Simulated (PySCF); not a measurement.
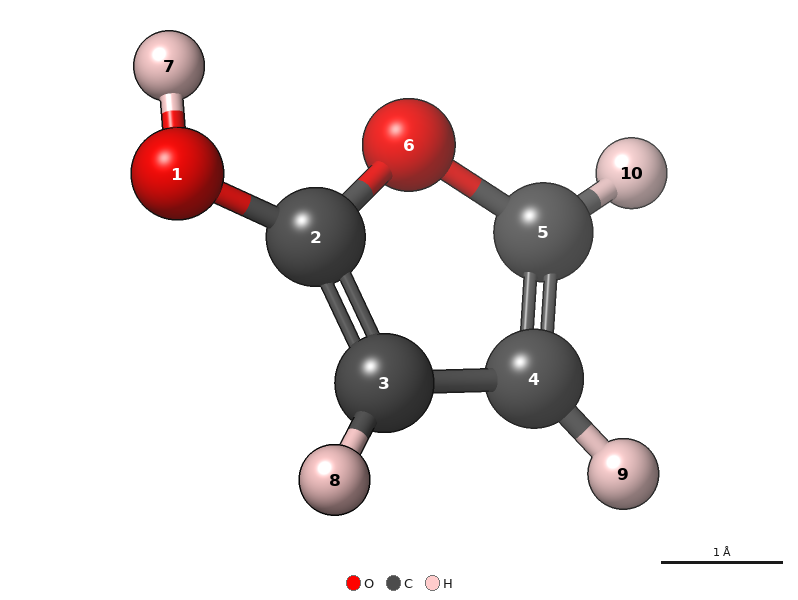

Orthographic view. Atoms fade into the background with distance from the viewer. The geometry was computed by an optimisation with PBE0-D3(BJ)/def2-SVP. No frequency run is at hand to confirm it as a minimum.

Write a MOL file (V2000) with the atoms in numerical order, bonds sorted by atom number with the orders drawn, and coordinates in the frame of the picture: x right, y up, z towards the viewer, origin at the mean position.

```
C4H4O2
                    3D

 10 10  0  0  0  0  0  0  0  0999 V2000
   -1.9500    0.8400    0.7200 O   0  0  0  0  0  0  0  0  0  0  0  0
   -0.8000    0.3100    0.3100 C   0  0  0  0  0  0  0  0  0  0  0  0
   -0.2300   -0.9100    0.5400 C   0  0  0  0  0  0  0  0  0  0  0  0
    1.0100   -0.8700   -0.1800 C   0  0  0  0  0  0  0  0  0  0  0  0
    1.0900    0.3500   -0.7700 C   0  0  0  0  0  0  0  0  0  0  0  0
   -0.0300    1.0800   -0.4700 O   0  0  0  0  0  0  0  0  0  0  0  0
   -2.0200    1.7300    0.3600 H   0  0  0  0  0  0  0  0  0  0  0  0
   -0.6500   -1.7100    1.1400 H   0  0  0  0  0  0  0  0  0  0  0  0
    1.7600   -1.6600   -0.2300 H   0  0  0  0  0  0  0  0  0  0  0  0
    1.8300    0.8400   -1.4000 H   0  0  0  0  0  0  0  0  0  0  0  0
  1  2  1  0
  1  7  1  0
  2  3  2  0
  2  6  1  0
  3  4  1  0
  3  8  1  0
  4  5  2  0
  4  9  1  0
  5  6  1  0
  5 10  1  0
M  END
```

The PBE0-D3(BJ)/def2-SVP geometry optimisation behind this (10 atoms in its input) took 19 s of wall time on one thread (processor not recorded).
